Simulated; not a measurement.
# Band structure of MoWS₄

Two layers of MoWS₄, a = 3.119 Å in the plane. The plot shows bands taken from a PBEsol calculation by the program (a plane-wave cutoff of 420 eV and 9 × 9 × 1 k-points). Dots are the computed points. Zero is the top of the valence band.

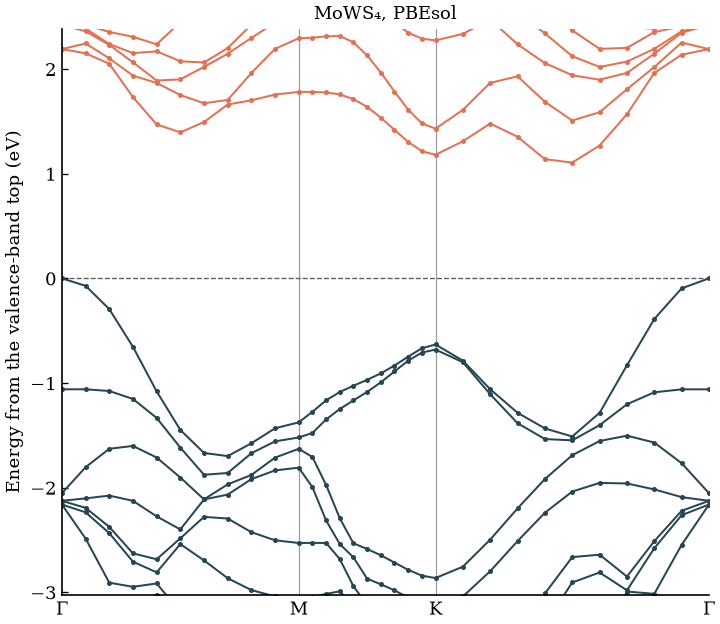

On the lines shown, the highest filled state is at Γ, the lowest empty one between K and Γ (about 50 % of the way from K). That makes an indirect gap of 1.11 eV. Vertical transitions start at 1.81 eV, at K. PBEsol as a rule gives too small a gap, so the measured one is probably larger. Spin–orbit coupling is left out.

```
point  highest filled (eV)  lowest empty (eV)  difference (eV)
    Γ                 0.00               2.19             2.19
    M                −1.38               1.78             3.16
    K                −0.63               1.18             1.81
```

Measured cost: 14 s on 1 × NVIDIA H100 80GB HBM3 (shared by up to 6 runs) with 3 threads of AMD EPYC 7R13 (Zen 3), shared host (SCF and bands, PBEsol, MoWS4, 6 atoms, k-mesh 9×9×1, cutoff 420 eV).
